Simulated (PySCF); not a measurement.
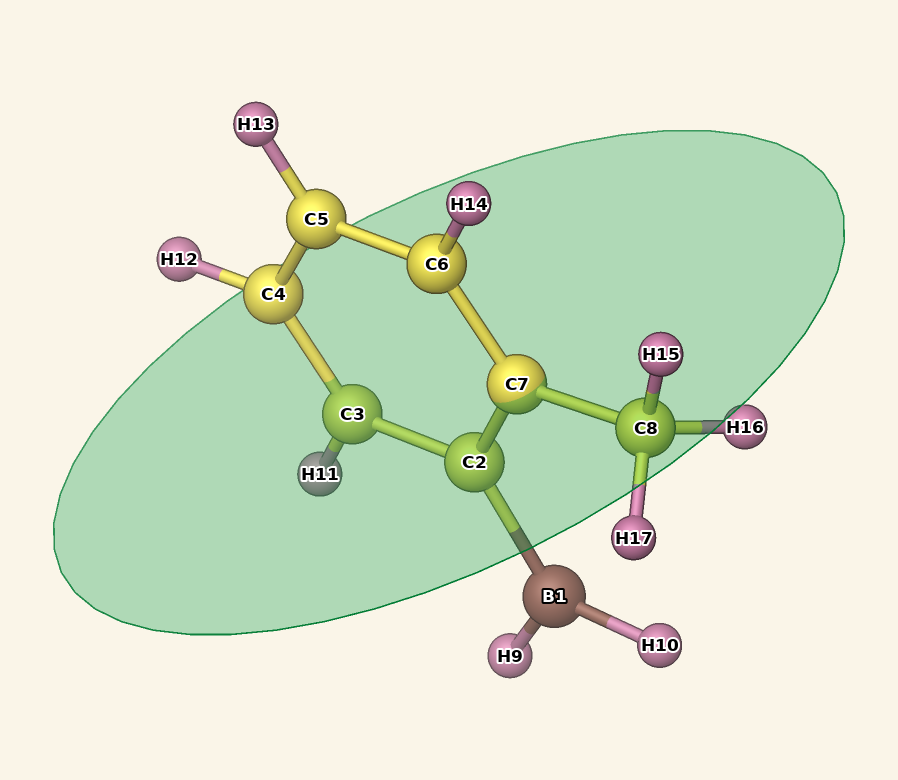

A disc through the centre of mass is drawn in. Distant atoms are faded towards the background colour. Computed geometry: PBE0-D3(BJ)/def2-SVP optimisation. No frequency run is at hand to confirm it as a minimum.

Q: Is the plane of the disc a mirror plane of the structure?

A: No. The point group is Cs, with 1 mirror plane, and this plane isn't one of its mirror planes.

Run time: the PBE0-D3(BJ)/def2-SVP geometry optimisation behind this (17 atoms in its input) took 57 s of wall time on one thread (processor not recorded).
